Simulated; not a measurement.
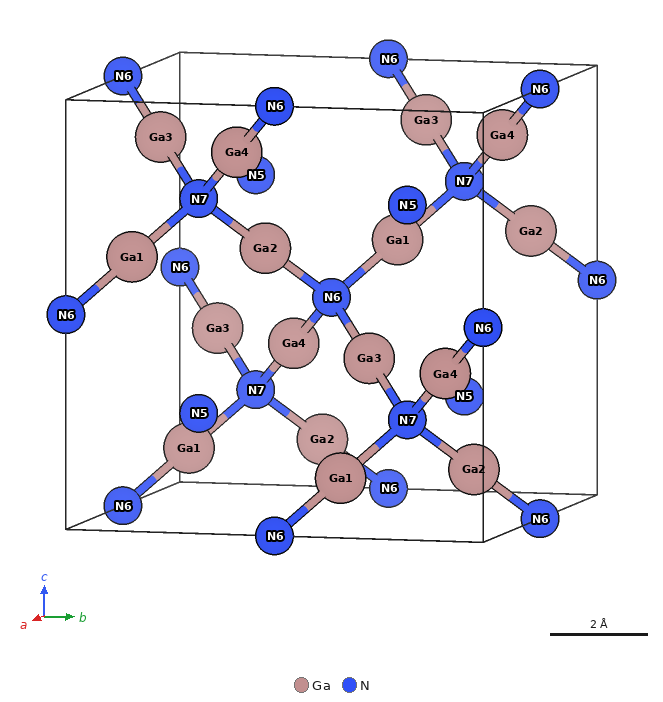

The structure as given in the input (ball-and-stick view of the cell 4 times as large as that of the calculation, set on its symmetry axes, seen slightly off an axis; atoms are numbered from 1 in the order of the input). An atom can appear more than once, as a periodic image.

# Single-point calculation of Ga4N3 (part 1 of 2)

Ga4N3 (F-43m, 7 atoms in the cell), computed with DFT PBE, scalar-relativistic, plane waves, PAW, spin-polarised.

The structure was made by a generator, so it may or may not be a known phase. Figures and captions count atoms from 1; the log counts them from 0 in places.

The program's output:
```
Engine: dft, x86_64-unknown-linux-gnu
Pseudopotentials: kind: paw
Pseudopotential: Ga, paw, valence charge 13, recommended cutoff 420 eV (normal), Ga.paw
Pseudopotential: N, paw, valence charge 5, recommended cutoff 420 eV (normal), N.paw
Functional definition: PBE
  parameter kappa = 0.804
  parameter beta = 0.06672455060314922
  exchange = pbe_x(kappa = kappa, mu = beta*pi^2/3)
  correlation = pbe_c(beta = beta)
Crystal: 7 atoms, lattice volume = 179.950 Å³
Basis set: ecut = 420 eV, 3527 PW (Γ), exchange–correlation on 90×90×90 points (8 copies of the dense FFT grid, shifted against one another)
Bands: 42, of which v1, the nominal top of the filled ones, is band 34 counted from 1 (33 counted from 0)
Symmetry: 24 space group operations
Space group: F-43m (ITA 216), of the structure as read, at distance tolerance 5.6e-5 Å
Magnetic group: BNS 216.74 (UNI 1576), of the structure as read, at distance tolerance 5.6e-5 Å
k-points: 8 of 64 (time reversal used)
Non-local potential: Ga, projectors of the file, l = 0: 2, l = 1: 2, l = 2: 3, l = 3: 1
Non-local potential: N, projectors of the file, l = 0: 2, l = 1: 2, l = 2: 1
PAW form: soft (Blöchl's): semilocal exchange-correlation on the pseudo side does not see the compensation charge
PAW one-centre angular grid: Ga, 590 points (default); XC on 64 Gauss nodes
PAW one-centre angular grid: N, 110 points (default); XC on 64 Gauss nodes
Starting moments: Σ|m| = 3 μB on 3 of 7 sites
Initial wavefunctions: pseudopotential atomic-orbital guess
Functional: x = pbe(κ = 0.804, μ = 0.2195149727645171), c = pbe(β = 0.06672455060314922)
SCF iter   1: F=—  HF=-16273.867373 eV  |F-HF|=—  |Δ(HF+E_count)|=         —  Δρ=4.50e-2 (↑1.88e-2 ↓4.50e-2)  dr2=6.63e0  dr2_m=6.87e-1  M=0.977 μB ∫|m|=1.939 μB  β_m=0.30  ethr=3.10e-3  ⟨swp⟩=6.2  Hψ=2328  notcnv=0
preconditioner: auto → Resta (q_TF=auto, 2.314 Å⁻¹)  ε∞=3.5  [insulator: Δε(μ)=0.122 eV  Ē_g=14.307 eV  σ=0.100 eV  W_gap=0.60  n_scr=26 (ndim 8)  ℏωp=22.7 eV  f_vac=0.178  D(μ)=1.35/eV (n_scr^D=0)  ε∞_Penn≈3.5]
spin=Collinear: Resta preconditioning applied to the charge; magnetization (m = ρ↑ − ρ↓) channel mixes plain (no charge-response kernel on spin).
SCF iter   2: F=—  HF=-16273.001792 eV  |F-HF|=—  |Δ(HF+E_count)|=   8.66e-1  Δρ=2.29e-2 (↑1.97e-2 ↓2.29e-2)  dr2=2.63e0  dr2_m=3.94e-1  M=0.625 μB ∫|m|=1.705 μB  β_m=0.30  ethr=3.10e-3  ⟨swp⟩=2.9  Hψ=1144  notcnv=0  defer=16
preconditioner: auto → none  [metal: Δε(μ)=0.098 eV  Ē_g=14.118 eV  σ=0.100 eV  W_gap=0.43  n_scr=26 (ndim 8)  ℏωp=22.7 eV  f_vac=0.175  D(μ)=3.62/eV (n_scr^D=14)]
SCF iter   3: F=—  HF=-16274.006953 eV  |F-HF|=—  |Δ(HF+E_count)|=    1.01e0  Δρ=3.75e-2 (↑3.75e-2 ↓3.62e-2)  dr2=1.89e1  dr2_m=1.95e-1  M=1.064 μB ∫|m|=1.755 μB  β_m=0.30  ethr=3.10e-3  ⟨swp⟩=2.9  Hψ=1150  notcnv=0  defer=27
SCF iter   4: F=—  HF=-16272.903508 eV  |F-HF|=—  |Δ(HF+E_count)|=    1.10e0  Δρ=1.22e-2 (↑1.22e-2 ↓1.04e-2)  dr2=2.78e-1  dr2_m=1.58e-1  M=0.607 μB ∫|m|=1.804 μB  β_m=0.30  ethr=3.10e-3  ⟨swp⟩=2.4  Hψ=1186  notcnv=0  defer=18
SCF iter   5: F=—  HF=-16272.909861 eV  |F-HF|=—  |Δ(HF+E_count)|=   6.35e-3  Δρ=8.84e-3 (↑8.84e-3 ↓6.98e-3)  dr2=1.17e-2  dr2_m=1.02e-1  M=0.604 μB ∫|m|=1.867 μB  β_m=0.30  ethr=4.16e-4  ⟨swp⟩=2.0  Hψ=846  notcnv=0  defer=23
SCF iter   6: F=—  HF=-16272.941285 eV  |F-HF|=—  |Δ(HF+E_count)|=   3.14e-2  Δρ=6.59e-3 (↑6.42e-3 ↓6.59e-3)  dr2=2.28e-3  dr2_m=6.93e-2  M=0.588 μB ∫|m|=1.922 μB  β_m=0.30  ethr=1.74e-5  ⟨swp⟩=2.4  Hψ=1132  notcnv=0  defer=23
SCF iter   7: F=—  HF=-16272.963259 eV  |F-HF|=—  |Δ(HF+E_count)|=   2.20e-2  Δρ=5.58e-3 (↑5.19e-3 ↓5.58e-3)  dr2=2.09e-3  dr2_m=4.76e-2  M=0.577 μB ∫|m|=1.971 μB  β_m=0.30  ethr=3.40e-6  ⟨swp⟩=2.0  Hψ=1187  notcnv=0  defer=23
SCF iter   8: F=—  HF=-16272.978553 eV  |F-HF|=—  |Δ(HF+E_count)|=   1.53e-2  Δρ=4.81e-3 (↑4.81e-3 ↓4.00e-3)  dr2=2.71e-3  dr2_m=3.19e-2  M=0.556 μB ∫|m|=2.004 μB  β_m=0.30  ethr=3.13e-6  ⟨swp⟩=2.0  Hψ=1014  notcnv=0  defer=23
SCF iter   9: F=—  HF=-16272.988849 eV  |F-HF|=—  |Δ(HF+E_count)|=   1.03e-2  Δρ=4.00e-3 (↑3.72e-3 ↓4.00e-3)  dr2=8.00e-4  dr2_m=2.46e-2  M=0.556 μB ∫|m|=2.061 μB  β_m=0.30  ethr=3.13e-6  ⟨swp⟩=2.0  Hψ=946  notcnv=0  defer=23
SCF iter  10: F=—  HF=-16272.997047 eV  |F-HF|=—  |Δ(HF+E_count)|=   8.20e-3  Δρ=3.52e-3 (↑3.52e-3 ↓2.98e-3)  dr2=2.00e-3  dr2_m=1.74e-2  M=0.541 μB ∫|m|=2.094 μB  β_m=0.30  ethr=1.19e-6  ⟨swp⟩=2.1  Hψ=1082  notcnv=0  defer=23
SCF iter  11: F=—  HF=-16273.003003 eV  |F-HF|=—  |Δ(HF+E_count)|=   5.96e-3  Δρ=3.27e-3 (↑2.77e-3 ↓3.27e-3)  dr2=2.14e-3  dr2_m=1.50e-2  M=0.546 μB ∫|m|=2.154 μB  β_m=0.30  ethr=1.19e-6  ⟨swp⟩=2.1  Hψ=1075  notcnv=0  defer=23
SCF iter  12: F=—  HF=-16273.008322 eV  |F-HF|=—  |Δ(HF+E_count)|=   5.32e-3  Δρ=3.15e-3 (↑2.34e-3 ↓3.15e-3)  dr2=5.31e-3  dr2_m=1.24e-2  M=0.545 μB ∫|m|=2.205 μB  β_m=0.30  ethr=1.19e-6  ⟨swp⟩=2.0  Hψ=911  notcnv=0  defer=23
SCF iter  13: F=—  HF=-16273.013167 eV  |F-HF|=—  |Δ(HF+E_count)|=   4.85e-3  Δρ=3.24e-3 (↑1.89e-3 ↓3.24e-3)  dr2=1.36e-2  dr2_m=1.07e-2  M=0.547 μB ∫|m|=2.260 μB  β_m=0.30  ethr=1.19e-6  ⟨swp⟩=2.0  Hψ=840  notcnv=0  defer=23
Mixer restart at iter 13: flushing history
spin-set hold released at iteration 13 (site moments contracting): the magnetisation degrees of freedom join the quasi-Newton model from the next iteration; the mixer history was flushed
SCF iter  14: F=—  HF=-16273.021792 eV  |F-HF|=—  |Δ(HF+E_count)|=   8.63e-3  Δρ=4.06e-3 (↑4.06e-3 ↓1.11e-3)  dr2=8.22e-2  dr2_m=4.96e-3  M=0.492 μB ∫|m|=2.239 μB  β_m=0.16  ethr=1.19e-6  ⟨swp⟩=2.8  Hψ=967  notcnv=0  defer=23  recentre
SCF iter  15: F=—  HF=-16273.015684 eV  |F-HF|=—  |Δ(HF+E_count)|=   6.11e-3  Δρ=3.10e-3 (↑1.65e-3 ↓3.10e-3)  dr2=1.36e-2  dr2_m=9.16e-3  M=0.544 μB ∫|m|=2.293 μB  β_m=0.03  ethr=1.19e-6  ⟨swp⟩=2.7  Hψ=940  notcnv=0  defer=23
SCF iter  16: F=—  HF=-16273.017076 eV  |F-HF|=—  |Δ(HF+E_count)|=   1.39e-3  Δρ=2.17e-3 (↑2.17e-3 ↓1.88e-3)  dr2=3.54e-4  dr2_m=6.70e-3  M=0.529 μB ∫|m|=2.306 μB  β_m=0.05  ethr=1.19e-6  ⟨swp⟩=2.0  Hψ=832  notcnv=0  defer=23
SCF iter  17: F=—  HF=-16273.019036 eV  |F-HF|=—  |Δ(HF+E_count)|=   1.96e-3  Δρ=1.74e-3 (↑1.67e-3 ↓1.74e-3)  dr2=3.37e-4  dr2_m=4.75e-3  M=0.519 μB ∫|m|=2.324 μB  β_m=0.06  ethr=5.29e-7  ⟨swp⟩=2.0  Hψ=1176  notcnv=0  defer=23
SCF iter  18: F=—  HF=-16273.025675 eV  |F-HF|=—  |Δ(HF+E_count)|=   6.64e-3  Δρ=1.23e-3 (↑1.23e-3 ↓1.11e-3)  dr2=1.05e-4  dr2_m=2.24e-3  M=0.514 μB ∫|m|=2.474 μB  β_m=0.16  ethr=5.03e-7  ⟨swp⟩=3.3  Hψ=1337  notcnv=0  defer=23
SCF iter  19: F=—  HF=-16273.030036 eV  |F-HF|=—  |Δ(HF+E_count)|=   4.36e-3  Δρ=4.12e-4 (↑3.02e-4 ↓4.12e-4)  dr2=3.02e-4  dr2_m=1.91e-4  M=0.492 μB ∫|m|=2.718 μB  β_m=0.35  ethr=1.57e-7  ⟨swp⟩=3.4  Hψ=1400  notcnv=0  defer=23
SCF iter  20: F=—  HF=-16273.030009 eV  |F-HF|=—  |Δ(HF+E_count)|=   2.64e-5  Δρ=3.31e-4 (↑3.31e-4 ↓1.22e-4)  dr2=1.54e-4  dr2_m=7.82e-5  M=0.495 μB ∫|m|=2.667 μB  β_m=0.50  ethr=1.57e-7  ⟨swp⟩=2.2  Hψ=1093  notcnv=0  defer=23
SCF iter  21: F=—  HF=-16273.030127 eV  |F-HF|=—  |Δ(HF+E_count)|=   1.18e-4  Δρ=1.72e-4 (↑1.19e-4 ↓1.72e-4)  dr2=1.44e-4  dr2_m=1.48e-5  M=0.492 μB ∫|m|=2.691 μB  β_m=0.40  ethr=1.57e-7  ⟨swp⟩=2.1  Hψ=1009  notcnv=0  defer=23
SCF iter  22: F=—  HF=-16273.030126 eV  |F-HF|=—  |Δ(HF+E_count)|=   1.41e-6  Δρ=4.31e-5 (↑2.89e-5 ↓4.31e-5)  dr2=8.10e-6  dr2_m=8.85e-7  M=0.493 μB ∫|m|=2.704 μB  β_m=0.35  ethr=1.57e-7  ⟨swp⟩=2.0  Hψ=1000  notcnv=0  defer=23
SCF iter  23: F=—  HF=-16273.030175 eV  |F-HF|=—  |Δ(HF+E_count)|=   4.97e-5  Δρ=1.55e-5 (↑1.45e-5 ↓1.55e-5)  dr2=8.08e-7  dr2_m=2.80e-7  M=0.493 μB ∫|m|=2.706 μB  β_m=0.57  ethr=1.21e-8  ⟨swp⟩=2.0  Hψ=934  notcnv=0  defer=27
SCF iter  24: F=—  HF=-16273.030176 eV  |F-HF|=—  |Δ(HF+E_count)|=   3.25e-7  Δρ=7.66e-6 (↑6.80e-6 ↓7.66e-6)  dr2=3.10e-7  dr2_m=5.50e-8  M=0.493 μB ∫|m|=2.706 μB  β_m=0.76  ethr=1.21e-9  ⟨swp⟩=2.0  Hψ=974  notcnv=0  defer=27
SCF iter  25: F=-16273.030176 eV  HF=-16273.030176 eV  |F-HF|=4.58e-10  |Δ(HF+E_count)|=   8.04e-8  Δρ=1.12e-6 (↑1.02e-6 ↓1.12e-6)  dr2=1.17e-9  dr2_m=1.72e-9  M=0.493 μB ∫|m|=2.707 μB  ethr=1.49e-10  ⟨swp⟩=7.2  Hψ=2690  notcnv=0
SCF 1 converged in 25 iterations: F = -16273.030176 eV  dr2 = 1.17e-9
  greatest PAW one-centre occupation: 0.995 electrons in one spin orbital (limit 2), on the Ga atom at site 0 (counted from 0), in its partial waves of l = 2
```

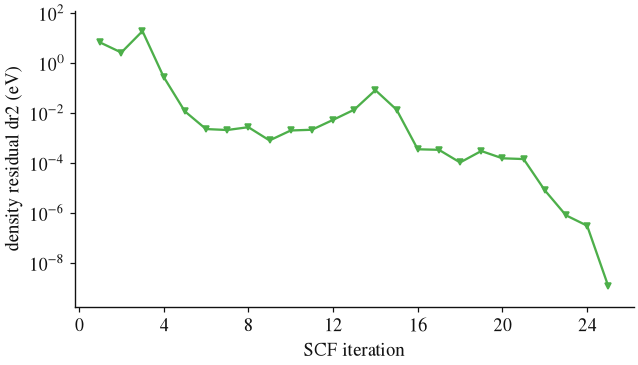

Convergence of the self-consistent field: density residual dr2 against the SCF iteration. The residual falls unevenly and jumps up by a factor of two or more 6 times on the way down.

```
SCF converged after 25 iterations
Magnetization: 0.4929 μB (33.7464 up, 33.2536 down)
Absolute magnetization: 2.7042 μB (∫|ρ↑−ρ↓|, with the PAW one-centre terms)
Spin contamination: 0.7801 ħ² per cell (⟨S²⟩ above its minimum at these occupations)
Per-site moments (μB) at R_I (Å): [(-0.02177943312839757, 0.7969169490382099), (-0.02177943312839789, 0.79691694903821), (-0.02177943312839773, 0.7969169490382099), (-0.021779433128397516, 0.7969169490382099), (1.5857506494420064, 1.5320196987819763), (0.002613441626194054, 0.7969169490382099), (-0.018833699355567748, 0.8038519164532654)]
Free energy (F): -16273.030176 eV
Harris-Foulkes:  -16273.030176 eV  (|F-HF|=4.58e-10)
Internal energy: -16273.003351 eV  (E = F + TS)
E sigma→0 (E₀):  -16273.016763 eV
Entropy (-TS):   -0.026825 eV (-3.832 meV/atom)
Fermi energy:    3.830842 eV
```

The PBE single point behind this (7 atoms in its input) took 17 s (wall time) on one thread of Intel Xeon at 2.7 GHz, with a peak memory of 0.46 GiB. Command: `dft run input.yaml --threads 1 --pin off --max-ram 2560MiB --backend cpu --events-out ev --progress --plain --runs-dir out`. The host was shared with other jobs. The program was a development build.
